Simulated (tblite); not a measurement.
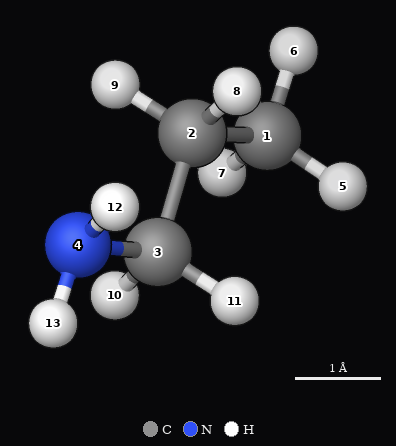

Figure 1. The starting structure (ball-and-stick view, seen at a tilt; atoms are numbered from 1 in the order of the input). Bond lengths as drawn: C–C 1.52 to 1.53 Å, C–H 1.09 to 1.10 Å, C–N 1.45 Å and H–N 1.01 to 1.02 Å.

**Molecular dynamics of C3H9N**

The run: molecular dynamics of C3H9N (propylamine). Method and program: GFN2-xTB Langevin dynamics, gas phase (tblite 0.8.0).

It belongs to a series of runs on one base structure; here: H on C replaced by CH2NH2.

### Output
```
t/fs     T/K      E/eV
    0.0   333.4   -378.70903
   25.0   241.3   -378.33710
   50.0   309.9   -378.32938
   75.0   382.9   -378.33105
  100.0   375.3   -378.36501
  125.0   289.2   -378.05993
  150.0   446.1   -377.82525
  175.0   288.9   -377.73097
  200.0   552.5   -378.03914
  225.0   393.8   -377.96015
  250.0   527.3   -377.87605
  275.0   593.2   -377.74605
  300.0   582.3   -377.83667
  325.0   585.7   -377.73233
  350.0   553.2   -377.81793
  375.0   577.4   -377.68879
  400.0   536.9   -377.95313
  425.0   507.9   -377.66357
  450.0   621.6   -377.74324
  475.0   540.9   -377.99093
  500.0   316.3   -377.75936
  525.0   359.4   -378.10598
  550.0   380.9   -377.85305
  575.0   474.0   -377.85861
  600.0   264.9   -377.73564
  625.0   436.5   -377.98726
  650.0   463.3   -377.99216
  675.0   490.9   -377.99652
  700.0   623.5   -377.90532
  725.0   695.0   -377.91509
  750.0   663.8   -377.75700
  775.0   575.0   -377.63162
  800.0   526.9   -377.58348
  825.0   391.6   -377.72619
  850.0   627.6   -378.17847
  875.0   323.6   -377.42448
  900.0   421.0   -377.81617
  925.0   524.8   -377.95656
  950.0   527.1   -377.97865
  975.0   438.1   -377.76610
 1000.0   775.9   -378.07040
```

### Trajectory as extended XYZ (Å, eV, eV/Å), 8 of the 41 frames kept, from step=0 to step=40
```
13
Properties=species:S:1:pos:R:3:forces:R:3 step=0 time_fs=0.0 energy=-378.70903 temperature=333.4
C    -1.7204   -0.1180   -0.5844   -0.0020   0.0023   0.0020
C    -0.3662   -0.5551   -0.0422   -0.0028  -0.0004  -0.0015
C     0.7269    0.4655   -0.3508   -0.0017  -0.0012   0.0030
N     2.0200   -0.0477    0.0751    0.0022  -0.0017  -0.0050
H    -1.9998    0.8509   -0.1753   -0.0076   0.0014   0.0009
H    -2.4894   -0.8383   -0.3159    0.0032  -0.0038  -0.0028
H    -1.6906   -0.0356   -1.6686    0.0074   0.0058   0.0027
H    -0.4322   -0.6911    1.0403    0.0069   0.0013  -0.0039
H    -0.0773   -1.5111   -0.4805   -0.0018  -0.0027   0.0030
H     0.7795    0.6283   -1.4315   -0.0018  -0.0086   0.0042
H     0.4645    1.4290    0.1211    0.0004   0.0061  -0.0033
H     2.0253   -0.1910    1.0800   -0.0035  -0.0017  -0.0021
H     2.7553    0.6146   -0.1462    0.0013   0.0032   0.0029
13
Properties=species:S:1:pos:R:3:forces:R:3 step=6 time_fs=150.0 energy=-377.82525 temperature=446.1
C    -1.7109   -0.3467   -0.5743   -0.7888  -0.1201  -0.6561
C    -0.3016   -0.7038   -0.3893    3.9842   0.7778   2.1710
C     0.7272    0.4898   -0.4227   -0.1157   1.8774   0.4549
N     1.9191    0.2504    0.4284    0.3054  -0.8316  -2.6961
H    -2.0335    0.3657    0.1791    0.0816   0.3952  -0.1656
H    -2.2772   -1.2780   -0.2985   -0.0023   0.9119  -1.2819
H    -1.7454    0.1215   -1.6108   -0.9655  -0.9703   1.2406
H    -0.0791   -0.9813    0.6785   -0.6338  -0.5322  -0.7154
H     0.1376   -1.4730   -1.0212   -0.5244  -0.1059  -0.1330
H     1.1543    0.7944   -1.4203   -0.8295  -0.6243   0.6476
H     0.2194    1.4365    0.0137    0.1716  -1.0790  -0.8253
H     1.8725    0.5399    1.3467   -1.0108   0.3919   2.4415
H     2.6662    0.8379    0.0874    0.3279  -0.0907  -0.4823
13
Properties=species:S:1:pos:R:3:forces:R:3 step=11 time_fs=275.0 energy=-377.74605 temperature=593.2
C    -1.4989   -0.3889   -0.9895   -1.3809  -0.1492   2.1637
C    -0.1954   -0.7306   -0.3656    1.0742   0.2128   0.5931
C     0.4841    0.6169    0.1297   -0.8671  -1.5518   1.2171
N     1.9057    0.2911    0.2688    0.4312   0.3414   1.2813
H    -2.1969   -0.0821   -0.1495    0.6728   0.0436  -0.9703
H    -1.9069   -1.2512   -1.3747   -1.1376  -2.4864  -0.6605
H    -1.6203    0.2410   -1.7915    0.6146   2.1942  -1.4425
H    -0.5120   -1.4947    0.3716    0.5911   0.8585   0.6790
H     0.5470   -1.3354   -0.9221   -0.4104   0.8808  -0.5814
H     0.2875    1.3953   -0.6472    0.4777  -0.6014   0.7304
H    -0.1016    0.9016    1.1299    1.2458  -0.1093  -1.6026
H     2.1042   -0.2967    1.1104   -0.7412   0.1467  -0.9153
H     2.5263    1.0814    0.4821   -0.5700   0.2201  -0.4922
13
Properties=species:S:1:pos:R:3:forces:R:3 step=17 time_fs=425.0 energy=-377.66357 temperature=507.9
C    -1.5307   -0.7628   -0.9260    0.2464  -1.1168  -2.4493
C     0.0050   -0.5932   -0.8136   -0.9714   1.6368  -0.7875
C     0.4127    0.5950    0.3250   -1.0908  -3.0418  -3.3268
N     1.8209    0.6284    0.5837   -0.4336  -1.3044   1.5650
H    -2.0130   -1.2719   -0.1289   -0.1000   0.2681   1.1674
H    -1.7929   -1.5130   -1.7919    0.7604   1.3497   1.0178
H    -1.9890    0.1686   -1.2054   -0.3724   0.2528   0.2329
H     0.3014   -1.5590   -0.5392    1.2498  -1.1559   0.5023
H     0.3568   -0.3686   -1.9043   -0.1329  -0.0791   2.0560
H     0.0192    1.3842   -0.2902    0.1123   1.1346   0.8018
H    -0.2277    0.2460    1.1522    0.7067   0.8534  -0.0069
H     2.0368   -0.3247    0.9225    0.0618   0.6031   0.3097
H     2.4374    0.6999   -0.1935   -0.0363   0.5995  -1.0823
13
Properties=species:S:1:pos:R:3:forces:R:3 step=23 time_fs=575.0 energy=-377.85861 temperature=474.0
C    -1.5153   -0.6850   -1.0300    0.7230  -1.3085  -0.0029
C     0.0399   -0.6973   -0.6036   -1.0413  -1.0282   0.2253
C     0.3764    0.5300    0.2310    0.2279   0.7819  -2.5990
N     1.8193    0.5907    0.4293   -1.4085   3.8653  -0.8687
H    -1.5912   -0.6578   -2.1379    0.0005  -0.3183   0.8181
H    -1.9713    0.2091   -0.6697   -0.0835   0.7365   0.2247
H    -2.2088   -1.5175   -0.5943    1.7536   1.0320  -0.8690
H     0.2818   -1.5380    0.0715   -0.5084  -0.1203  -0.3118
H     0.7804   -0.8213   -1.4289   -0.9803   0.4263   0.2589
H     0.1673    1.4150   -0.3656   -0.2705   0.3616  -0.4419
H    -0.3005    0.6106    1.0450   -0.2134  -0.2619   1.4335
H     1.9730   -0.0862    1.0570    1.4753  -3.3752   2.8202
H     1.9603    1.4860    0.9574    0.3255  -0.7911  -0.6875
13
Properties=species:S:1:pos:R:3:forces:R:3 step=29 time_fs=725.0 energy=-377.91509 temperature=695.0
C    -0.8403   -1.2035   -1.3747    0.6019   1.8593  -1.0601
C     0.3554   -0.7205   -0.5055   -1.0217  -0.8304  -1.8206
C     0.1998    0.7475   -0.1126    1.3955  -0.3142  -0.9712
N     1.0562    0.8742    1.0535    0.4168   1.4592  -0.4462
H    -0.9682   -0.6852   -2.3691    0.9274  -0.4588   0.6744
H    -1.7760   -0.9441   -0.9540   -0.8612  -0.4123   1.0676
H    -0.6669   -2.2265   -1.5265   -0.4023  -1.2766  -0.3406
H     0.3966   -1.4711    0.3212    0.3430   1.0985  -0.3725
H     1.2285   -0.7800   -1.1964   -0.2445  -0.3529   1.0080
H     0.7981    1.3112   -0.9210   -1.6601  -0.3128   0.8078
H    -0.8890    1.0217   -0.0152    1.0869   0.1366  -0.0333
H     0.5159    0.9212    1.8672   -1.1111  -0.6825   1.6786
H     1.4326    1.8187    1.0618    0.5296   0.0868  -0.1919
13
Properties=species:S:1:pos:R:3:forces:R:3 step=34 time_fs=850.0 energy=-378.17847 temperature=627.6
C     0.0441   -1.4465   -1.6018    1.0699   0.2640   0.4527
C    -0.1322   -0.7627   -0.2353   -0.0707  -0.1841  -1.3671
C     0.1457    0.7501   -0.2140   -1.2075  -0.4125   1.5361
N     0.7007    1.2101    1.0802    0.6016   0.3664  -1.1869
H     1.0981   -1.2612   -1.8334   -0.3145  -0.0397  -0.7772
H    -0.6500   -1.0339   -2.3138    0.0857  -0.0944  -0.4062
H    -0.0591   -2.5361   -1.4935   -0.2705   0.4690  -0.1285
H    -1.0999   -1.0878    0.0363   -1.3200   0.4419   0.9186
H     0.5455   -1.3041    0.3468    1.2277  -0.3683   1.4900
H     0.8062    0.9849   -1.0187    0.6509   0.3326  -0.4552
H    -0.8106    1.2664   -0.3584   -0.0193   0.0676  -0.3639
H     0.7103    0.5231    1.7956   -0.2737  -0.4223   0.4483
H     0.3693    2.1130    1.4017   -0.1595  -0.4203  -0.1607
13
Properties=species:S:1:pos:R:3:forces:R:3 step=40 time_fs=1000.0 energy=-378.07040 temperature=775.9
C     0.1555   -1.1873   -1.7682   -1.5929   0.3250  -2.9868
C     0.2589   -0.8579   -0.3496    0.7017   1.3052   2.5559
C    -0.0335    0.6420   -0.0699    0.9688  -0.3053   0.0411
N     0.4267    1.1289    1.2213   -0.1249  -1.1349   0.8195
H     0.8966   -0.7509   -2.4642    0.1866  -0.4445   0.8483
H    -0.8180   -0.8416   -2.3233    1.1484  -0.5268   1.4727
H     0.1395   -2.2598   -1.7786    0.2518  -0.5466  -0.7620
H    -0.4553   -1.4077    0.2483   -0.5660  -0.3403  -0.0179
H     1.2241   -1.1895    0.0969   -0.1746   0.5322  -0.5701
H     0.6054    1.2371   -0.6906    0.0764   0.3243  -1.1656
H    -1.0732    0.7132   -0.3908   -0.4075   0.7055   0.4711
H     0.1191    0.5651    2.0060   -0.1587  -0.3121  -0.0537
H     0.2248    2.0713    1.5035   -0.3091   0.4183  -0.6525
```

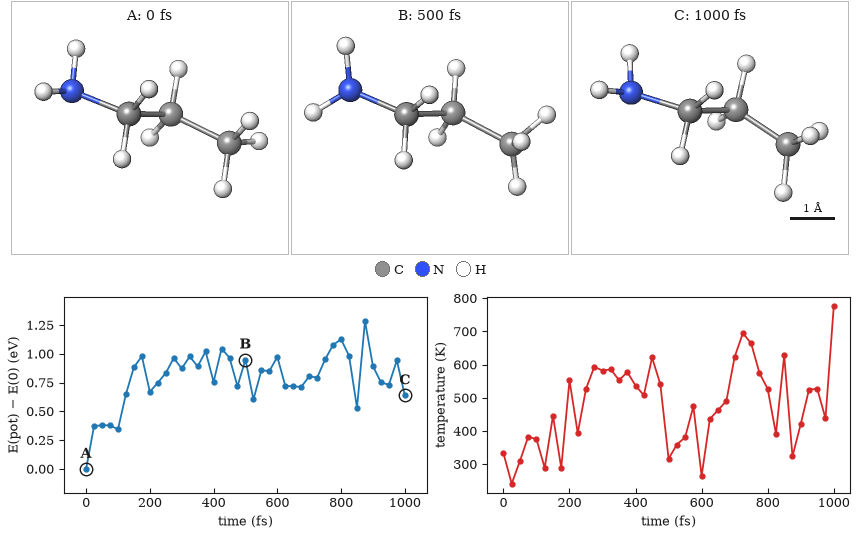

Figure 2. Frames of the molecular dynamics (ball-and-stick, seen at a tilt) above the curves, on which the letters mark them. The trajectory kept here has 41 frames over 1000 fs. The temperature starts at 333 K, ranges from 241 to 776 K and averages 490 K over the second half. The potential energy ends 0.639 eV above its first value. After an unweighted best fit of the last frame on the first, the root-mean-square displacement is 0.87 Å, and H5 has moved furthest (1.74 Å).

This output came from the following input.

### The input
```
{"job": {"kind": "md", "xc": "GFN2-xTB", "basis": "xTB", "temperature": 400, "steps": 2000, "every": 50}, "charge": 0, "multiplicity": 1}
C     -1.720400    -0.117985    -0.584448
C     -0.366191    -0.555090    -0.042188
C      0.726949     0.465452    -0.350828
N      2.019963    -0.047695     0.075099
H     -1.999836     0.850907    -0.175334
H     -2.489361    -0.838272    -0.315892
H     -1.690574    -0.035555    -1.668578
H     -0.432188    -0.691097     1.040288
H     -0.077290    -1.511146    -0.480492
H      0.779494     0.628327    -1.431545
H      0.464456     1.428955     0.121116
H      2.025293    -0.190958     1.080025
H      2.755296     0.614643    -0.146199
```

The first line tells a small driver script what to run in tblite; the rest is the geometry in Å.

Launch command:
```bash
OMP_NUM_THREADS=1 python <driver script> task.json out
```

### Summary

| quantity | value |
| --- | --- |
| outcome | finished |
| mean temperature over the second half | 490 K |
| trajectory | 41 frames kept, 1000 fs |
| hardware | 1 CPU thread, shared host |
| wall time | 21 s |
| peak memory | 0.19 GiB |
